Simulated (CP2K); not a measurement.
# C2H4AlN (SMILES C=C=[N][AlH2]) at PM3

Aim: the energy difference between two shapes of C2H4AlN at PM3, from 2 runs. 

The calculation is run with CP2K 2026.2.

1 further run of the same task is left out (set aside as unsound or not needed).

## 1. Starting point

C2H4AlN: 8 atoms, total charge 0, spin state singlet. As SMILES, `C=C=[N][AlH2]`. The shape comes from GFN2-xTB, which is rough for such elements, and wasn't checked as a minimum.

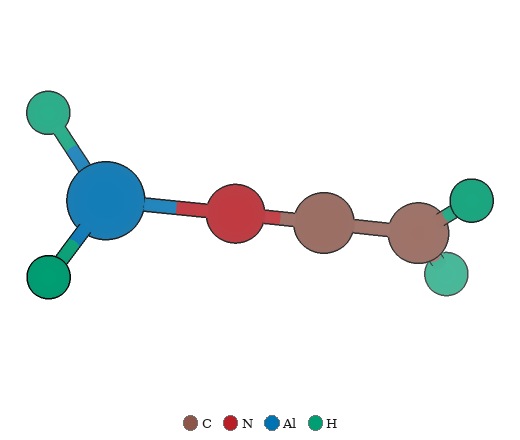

Viewed from a chosen angle; carbon brown, nitrogen red, aluminium blue, hydrogen teal.

## 2. Energy and forces at PM3

molecule.xyz

```xyz
8

C     -0.204120     2.084090     0.430350
C     -0.080470     0.821130     0.174170
N      0.037810    -0.360140    -0.069350
Al     0.205540    -2.088850    -0.432620
H     -1.064060     2.636500     0.102980
H      0.547760     2.614890     0.982420
H      0.903220    -2.555900    -1.723210
H     -0.345690    -3.151720     0.535260
```

qs.inp

```
&GLOBAL
    PROJECT_NAME qs
    RUN_TYPE ENERGY_FORCE
    PRINT_LEVEL MEDIUM
&END GLOBAL
&FORCE_EVAL
    METHOD QUICKSTEP
    &DFT
        &QS
            METHOD PM3
            EPS_DEFAULT 1.0E-10
            &SE
                &COULOMB
                    CUTOFF [angstrom] 50
                    RC_RANGE [angstrom] 0
                &END COULOMB
                &EXCHANGE
                    CUTOFF [angstrom] 50
                    RC_RANGE [angstrom] 0
                &END EXCHANGE
            &END SE
        &END QS
        &POISSON
            PERIODIC NONE
            POISSON_SOLVER ANALYTIC
        &END POISSON
        &SCF
            SCF_GUESS ATOMIC
            EPS_SCF 1.0E-07
            MAX_SCF 80
            ADDED_MOS 2
            &DIAGONALIZATION
                ALGORITHM STANDARD
            &END DIAGONALIZATION
            &MIXING
                METHOD DIRECT_P_MIXING
                ALPHA 0.4
            &END MIXING
        &END SCF
        &PRINT
            &MOMENTS
                PERIODIC F
                REFERENCE COM
                MAX_MOMENT 1
            &END MOMENTS
            &MO ON
                ENERGIES T
                OCCUPATION_NUMBERS T
                NDIGITS 6
                &EACH
                    QS_SCF 0
                &END EACH
                ADD_LAST NUMERIC
            &END MO
            &HIRSHFELD OFF
            &END HIRSHFELD
        &END PRINT
    &END DFT
    &SUBSYS
        &CELL
            ABC 10 13.8 10.7
            PERIODIC NONE
        &END CELL
        &TOPOLOGY
            COORD_FILE_NAME molecule.xyz
            COORD_FILE_FORMAT XYZ
            &CENTER_COORDINATES
            &END CENTER_COORDINATES
        &END TOPOLOGY
    &END SUBSYS
    &PRINT
        &FORCES ON
        &END FORCES
    &END PRINT
&END FORCE_EVAL
```

Launch:

```sh
$ OMP_NUM_THREADS=1 cp2k.psmp -i qs.inp > qs.out 2>&1
```

What it wrote:

```text
CP2K| version string:                                       CP2K version 2026.2
[...]
 GLOBAL| Method name                                                        CP2K
[...]
 GLOBAL| Run type                                                   ENERGY_FORCE
[...]
                             - Atoms:                                          8
[...]
                             - Spherical basis functions:                     20
[...]
 Number of electrons:                                                         20
[...]
     1 P_Mix/Diag. 0.40E+00    0.0     0.76765573       -13.4906177406 -1.35E+01
[...]
    26 DIIS/Diag.  0.66E-07    0.0     0.00000007       -18.6365144716 -5.33E-14
  *** SCF run converged in    26 steps ***
  Core-core repulsion energy [eV]:                            936.74726465072479
  Core Hamiltonian energy [eV]:                              -776.47360871454441
  Two-electron integral energy [eV]:                        -1334.79800994127891
  Electronic energy [eV]:                                   -1443.87261368518375
  Total energy [eV]:                                         -507.12534903445908
  Atomic reference energy [eV]:                               511.43722015666367
  Heat of formation [kcal/mol]:                                99.43411813672884
[...]
 SE_DIPOLE| Moment [Debye]         -0.10385384       1.08318206       0.21585088
 SE_DIPOLE| Derivative [a.u.]       0.00000000       0.00000000       0.00000000
 ENERGY| Total FORCE_EVAL ( QS ) energy [hartree]            -18.636514471581073
 FORCES| Atomic forces [hartree/bohr]
 FORCES|   Atom     x               y               z               |f|
 FORCES|      1 -1.97856292E-03  1.90422236E-02  4.18585194E-03   1.95969985E-02
 FORCES|      2  1.88620139E-03 -1.79755234E-02 -3.98596239E-03   1.85085141E-02
 FORCES|      3  2.47841150E-03 -2.60765781E-02 -5.27351681E-03   2.67196637E-02
 FORCES|      4 -1.85126979E-03  1.88996658E-02  3.94272512E-03   1.93950934E-02
 FORCES|      5 -4.90121858E-03  5.53867277E-03 -1.20681249E-03   7.49367974E-03
 FORCES|      6  3.86766989E-03  5.51052366E-03  3.35214767E-03   7.52074700E-03
 FORCES|      7 -3.97809169E-04 -2.80914105E-03  8.15210931E-04   2.95196450E-03
 FORCES|      8  8.96577681E-04 -2.12984335E-03 -1.82964397E-03   2.94748728E-03
 FORCES| Sum     8.67361738E-17  5.55111512E-17  9.71445147E-17
 FORCES| Total atomic force                                       1.41568741E-16
[...]
```

Run time: 0.28 s. Hardware: 1 thread of Arm Neoverse V1, shared host.

## 3. The distorted shape

molecule.xyz

```xyz
8

C     -0.222064     2.062779     0.441875
C     -0.064669     0.817163     0.136594
N      0.020545    -0.361043    -0.106207
Al     0.216242    -2.079063    -0.432584
H     -1.020530     2.657770     0.090567
H      0.555714     2.601728     1.010536
H      0.889432    -2.553001    -1.709408
H     -0.356669    -3.141234     0.509177
```

molecule.inp

```
&global
    project molecule
    run_type ENERGY_FORCE
    print_level MEDIUM
&end

&force_eval
    method QUICKSTEP
    &dft
        charge 0
        multiplicity 1
        &qs
            method PM3
            eps_default 1.0E-10
            &se
                &coulomb
                    cutoff [angstrom] 50
                    rc_range [angstrom] 0
                &end
                &exchange
                    cutoff [angstrom] 50
                    rc_range [angstrom] 0
                &end
            &end
        &end
        &poisson
            periodic NONE
            poisson_solver ANALYTIC
        &end
        &scf
            scf_guess ATOMIC
            eps_scf 1.0E-07
            max_scf 80
            added_mos 2
            &diagonalization
                algorithm STANDARD
            &end
            &mixing
                method DIRECT_P_MIXING
                alpha 0.4
            &end
        &end
        &print
            &moments
                periodic F
                reference COM
                max_moment 1
            &end
            &mo ON
                energies T
                occupation_numbers T
                ndigits 6
                &each
                    qs_scf 0
                &end
                add_last NUMERIC
            &end
            &hirshfeld OFF
            &end
        &end
    &end
    &subsys
        &cell
            abc [angstrom] 9.9 13.8 10.7
            periodic NONE
        &end
        &topology
            coord_file_name molecule.xyz
            coord_file_format XYZ
            &center_coordinates
            &end
        &end
    &end
    &print
        &forces ON
        &end
    &end
&end
```

Launch:

```sh
$ OMP_NUM_THREADS=1 cp2k.psmp molecule.inp > molecule.out
```

What it wrote:

```text
CP2K| version string:                                       CP2K version 2026.2
[...]
 GLOBAL| Method name                                                        CP2K
[...]
 GLOBAL| Run type                                                   ENERGY_FORCE
[...]
                             - Atoms:                                          8
[...]
                             - Spherical basis functions:                     20
[...]
 Number of electrons:                                                         20
[...]
     1 P_Mix/Diag. 0.40E+00    0.0     0.76576553       -13.4773999442 -1.35E+01
[...]
    39 DIIS/Diag.  0.49E-07    0.0     0.00000010       -18.6355605473 -6.04E-14
  *** SCF run converged in    39 steps ***
  Core-core repulsion energy [eV]:                            939.01798042040718
  Core Hamiltonian energy [eV]:                              -776.58221779897451
  Two-electron integral energy [eV]:                        -1339.07030811334903
  Electronic energy [eV]:                                   -1446.11737185564903
  Total energy [eV]:                                         -507.09939143524184
  Atomic reference energy [eV]:                               511.43722015666367
  Heat of formation [kcal/mol]:                               100.03271464250581
[...]
 SE_DIPOLE| Moment [Debye]         -0.37001983       0.96183204       0.27060684
 SE_DIPOLE| Derivative [a.u.]       0.00000000       0.00000000       0.00000000
 ENERGY| Total FORCE_EVAL ( QS ) energy [hartree]            -18.635560547320782
 FORCES| Atomic forces [hartree/bohr]
 FORCES|   Atom     x               y               z               |f|
 FORCES|      1  2.48910817E-02  2.89853873E-02  1.62538773E-02   4.15199609E-02
 FORCES|      2 -3.45605380E-03 -1.04877291E-02 -9.64093423E-04   1.10845047E-02
 FORCES|      3  4.65384283E-03 -3.11745136E-02 -6.03820125E-03   3.20931211E-02
 FORCES|      4 -3.81134016E-03  1.55007067E-02  3.85762535E-03   1.64219211E-02
 FORCES|      5 -1.51811620E-02  1.04186772E-02 -5.93988224E-03   1.93468012E-02
 FORCES|      6 -9.96111919E-03 -5.07488905E-03 -3.72018806E-03   1.17821133E-02
 FORCES|      7  1.93493323E-03 -4.63351283E-03 -3.99788273E-03   6.41844794E-03
 FORCES|      8  9.29817381E-04 -3.53412660E-03  5.48745073E-04   3.69536633E-03
 FORCES| Sum    -1.94289029E-16  3.33066907E-16 -1.21430643E-17
 FORCES| Total atomic force                                       3.85783937E-16
[...]
```

It took 0.3 s on 1 thread of Arm Neoverse V1, shared host.

## 4. Results

Level: PM3.

```
                                                  quantity           value
                                 first shape: total energy    -18.63651 Eh
                                first shape: dipole moment          1.11 D
                                  first shape: HOMO energy        -7.94 eV
                                  first shape: LUMO energy        -2.61 eV
                                first shape: HOMO–LUMO gap         5.33 eV
    first shape: heat of formation at this unrelaxed shape   99.4 kcal/mol
                     first shape: largest force on an atom      1.374 eV/Å
                             distorted shape: total energy    -18.63556 Eh
                            distorted shape: dipole moment          1.07 D
                              distorted shape: HOMO energy        -7.95 eV
                              distorted shape: LUMO energy        -2.61 eV
                            distorted shape: HOMO–LUMO gap         5.34 eV
distorted shape: heat of formation at this unrelaxed shape  100.0 kcal/mol
                 distorted shape: largest force on an atom      2.135 eV/Å
                    energy change with the atoms displaced        0.026 eV
```

What this shows: With the atoms displaced the energy rises by 0.03 eV (0.6 kcal/mol). The first shape isn't relaxed at this level, so the change isn't measured from a minimum. The largest force (first shape) is 1.37 eV/Å: the shape isn't a stationary point for this species at this level.
